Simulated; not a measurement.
**Run report: EuCuO2, single-point calculation (part 1 of 2)**

System: EuCuO2 (R-3m, 4 atoms in the cell).
Method: DFT PBEsol+U, scalar-relativistic, plane waves, PAW, Ueff = 4 eV on Eu atom 2 f, spin-polarised.

The structure was built on a prototype by a generator; it need not be a known phase. It belongs to a series of runs on one base structure; here: random orbitals: harmonics, high filling. Figures and captions count atoms from 1; the log counts them from 0 in places.

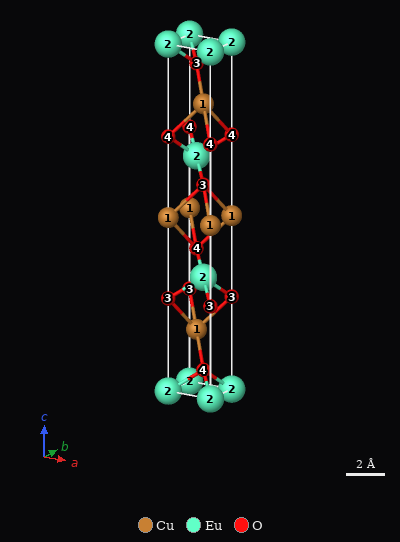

The structure (ball-and-stick view of the cell 3 times as large as that of the calculation, set on its symmetry axes, seen slightly off an axis; atoms are numbered from 1 in the order of the input). Near neighbours in the crystal (not all of them lie inside the picture): Cu has 6 O at 2.74 Å; Eu has 6 O at 2.36 Å; O has 3 Cu at 2.74 Å and 3 Eu at 2.36 Å.

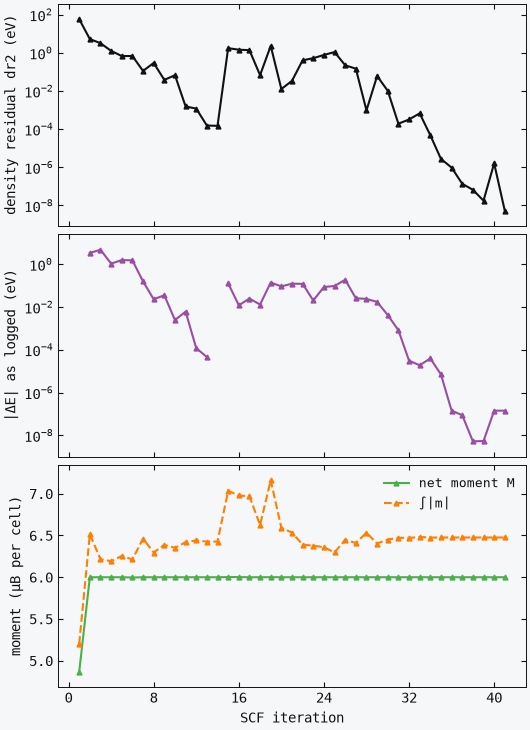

Convergence of the self-consistent field: density residual dr2, size of the energy change and magnetic moment against the SCF iteration. The residual falls unevenly and jumps up by a factor of two or more 8 times on the way down. The net moment goes from 4.9 to 6.0 μB per cell.

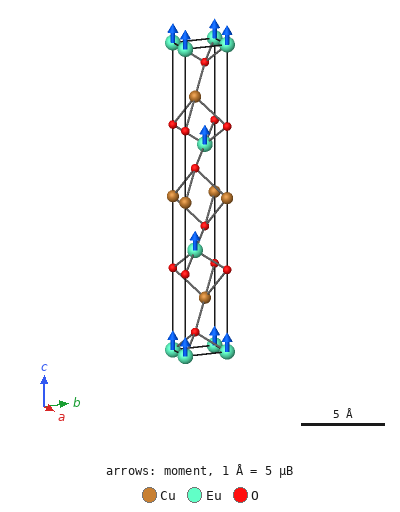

Magnetic moments of the sites as blue arrows (ball-and-stick view of the cell 3 times as large as that of the calculation, set on its symmetry axes, seen slightly off an axis); small moments hardly show. The run is collinear, so the axis drawn is arbitrary. Site moments: Eu2 (5.99 μB); O3, O4 (−0.08 μB); Cu1 (−0.06 μB). They are counted near the atoms and needn't add up to the moment of the cell. Atoms are counted from 1 in the order of the input.

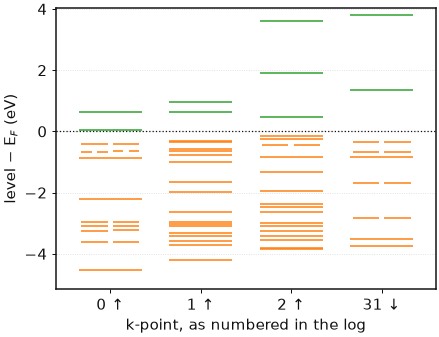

Kohn–Sham levels near the Fermi level (dotted) at the few k-points that the log prints; levels within 0.02 eV of each other stand side by side. Among these points the highest filled and lowest empty levels are 0.21 eV apart; the gap on the full mesh, 0.12 eV, has an edge at a point that isn't printed.

The input and output of the run follow.

Input file
```yaml
crystal:
  lattice:
    - [1.72837404, 0.99787722, 6.27465731]
    - [-1.72837404, 0.99787722, 6.27465731]
    - [0.0, -1.99575444, 6.27465731]
  atoms:
    - { symbol: Cu, position: [0.5, 0.5, 0.5] }
    - { symbol: Eu, position: [0.0, 0.0, 0.0], spin: 6.0 }
    - { symbol: O, position: [0.2667, 0.2667, 0.2667] }
    - { symbol: O, position: [0.7333, 0.7333, 0.7333] }
basis:
  ecutwfc: 420
  ecutrho_ratio: 4
kpoints:
  mp_grid: { grid: [6, 6, 6] }
hamiltonian:
  xc: pbesol
  hubbard:
    sites:
      - { site: 1, l: f, u_eff: 4.0, starting_ns: [{ spin: up, occupation_matrix: s1up }, { spin: down, occupation_matrix: s1down }] }
    occupation_matrices:
      s1up:
        matrix:
          - [0.97, 0.0, 0.0, 0.0, 0.0, 0.0, 0.0]
          - [0.0, 0.97, 0.0, 0.0, 0.0, 0.0, 0.0]
          - [0.0, 0.0, 0.97, 0.0, 0.0, 0.0, 0.0]
          - [0.0, 0.0, 0.0, 0.97, 0.0, 0.0, 0.0]
          - [0.0, 0.0, 0.0, 0.0, 0.97, 0.0, 0.0]
          - [0.0, 0.0, 0.0, 0.0, 0.0, 0.97, 0.0]
          - [0.0, 0.0, 0.0, 0.0, 0.0, 0.0, 0.02]
      s1down:
        matrix:
          - [0.02, 0.0, 0.0, 0.0, 0.0, 0.0, 0.0]
          - [0.0, 0.02, 0.0, 0.0, 0.0, 0.0, 0.0]
          - [0.0, 0.0, 0.02, 0.0, 0.0, 0.0, 0.0]
          - [0.0, 0.0, 0.0, 0.02, 0.0, 0.0, 0.0]
          - [0.0, 0.0, 0.0, 0.0, 0.02, 0.0, 0.0]
          - [0.0, 0.0, 0.0, 0.0, 0.0, 0.02, 0.0]
          - [0.0, 0.0, 0.0, 0.0, 0.0, 0.0, 0.02]
    ns_hold: { iters: 12 }
scf:
  occupations: { method: gaussian, width: 0.05 }
  lower_state_search: "off"
  max_iter: 150
output:
  forces: true
  stress: true
  eigenvalues: true
  populations: true
  hubbard: { sites: [{ site: 1, l: f }] }
magnetization:
  spin_polarized: true
```

Launch command:
```bash
dft run input.yaml --threads 4 --pin off --max-ram 6144MiB --backend cpu --events-out ev --progress --plain --runs-dir out
```

Log
```
basis.fft_grid_basis auto: the FFT boxes are laid along the combinations [[1, 0, -1], [0, 1, -1], [0, 0, 1]] of the cell's own vectors, 3.457, 3.457 and 6.584 Å long. The dense box has 24×24×45 points. Along the cell's own vectors, as sized, it would have 45×45×45, 3.52 times as many. Of the 12 symmetry operations that the crystal satisfies within crystal.symmetry.tolerance (time reversal apart; of a slab, those that keep its plane) the dense box along the cell's own vectors carries 12, and the one as laid loses 8 of those. basis.fft_grid_basis: typed keeps the cell's own vectors: state it where this run's energies or levels are differenced outside the engine with another run's, or held beside a run that keeps those vectors.
Cu: projections on atomic orbitals take those of the free atom [Ne] 3s2 3p6 3d10 4s1, of charge +0.00 (hamiltonian.pseudopotentials.projection_atoms); the dataset's partial waves leave at most 2.0e-6 of an orbital's norm unspanned inside its sphere
Eu: projections on atomic orbitals take those of the free atom [Kr 4d10] 4f7 5s2 5p6 5d0 6s2, of charge +0.00 (hamiltonian.pseudopotentials.projection_atoms); the dataset's partial waves leave at most 1.0e-3 of an orbital's norm unspanned inside its sphere
O: projections on atomic orbitals take those of the free atom [He] 2s2 2p4, of charge +0.00 (hamiltonian.pseudopotentials.projection_atoms); the dataset's partial waves leave at most 1.9e-8 of an orbital's norm unspanned inside its sphere
Engine: dft, aarch64-unknown-linux-gnu
Pseudopotentials: kind: paw
Pseudopotential: Cu, paw, valence charge 19, recommended cutoff 420 eV (normal), Cu.paw
Pseudopotential: Eu, paw, valence charge 17, recommended cutoff 420 eV (normal), Eu.paw
Pseudopotential: O, paw, valence charge 6, recommended cutoff 420 eV (normal), O.paw
Functional definition: PBEsol
  exchange = pbesol_x
  correlation = pbesol_c
Crystal: 4 atoms, lattice volume = 64.932 Å³
Basis set: ecut = 420 eV, 1245 PW (Γ), FFT grids on a1−a3, a2−a3, a3, exchange–correlation on 48×48×90 points (8 copies of the dense FFT grid, shifted against one another)
Bands: 33, of which v1, the nominal top of the filled ones, is band 24 counted from 1 (23 counted from 0)
Symmetry: 12 space group operations
Space group: R-3m (ITA 166), of the structure as read, at distance tolerance 4.0e-5 Å
Magnetic group: BNS 166.97 (UNI 1327), of the structure as read, at distance tolerance 4.0e-5 Å
k-points: 32 of 216
Non-local potential: Cu, projectors of the file, l = 0: 3, l = 1: 2, l = 2: 3, l = 3: 1
Non-local potential: Eu, projectors of the file, l = 0: 3, l = 1: 2, l = 2: 2, l = 3: 3
Non-local potential: O, projectors of the file, l = 0: 2, l = 1: 2, l = 2: 1
PAW form: soft (Blöchl's): semilocal exchange-correlation on the pseudo side does not see the compensation charge
PAW frozen core: Cu, regenerated for the run's functional, and the local potential with it (the file was generated under x = pbe(κ = 0.804, μ = 0.2195149727645171), c = pbe(β = 0.06672455060314922))
PAW frozen core: Eu, regenerated for the run's functional, and the local potential with it (the file was generated under x = pbe(κ = 0.804, μ = 0.2195149727645171), c = pbe(β = 0.06672455060314922))
PAW frozen core: O, regenerated for the run's functional, and the local potential with it (the file was generated under x = pbe(κ = 0.804, μ = 0.2195149727645171), c = pbe(β = 0.06672455060314922))
PAW one-centre angular grid: Cu, 590 points (default); XC on 64 Gauss nodes
PAW one-centre angular grid: Eu, 590 points (default); XC on 64 Gauss nodes
PAW one-centre angular grid: O, 110 points (default); XC on 64 Gauss nodes
Initial density: superposition of atomic densities (chi_scale 0.1, normalization cell, long waves kept whole (reshape's long-wave potential 1.19 eV rms))
Starting moments: Σ|m| = 6 μB on 1 of 4 sites
Initial wavefunctions: pseudopotential atomic-orbital guess
Functional: x = pbesol(κ = 0.804, μ = 0.12345679012345678), c = pbesol(β = 0.046)
```

Timing: the run behind this (4 atoms in its input) took 9 s (wall time) on 4 threads of Arm Neoverse V2, with a peak memory of 0.52 GiB. The host was shared, so the time is rough. The program was a development build.
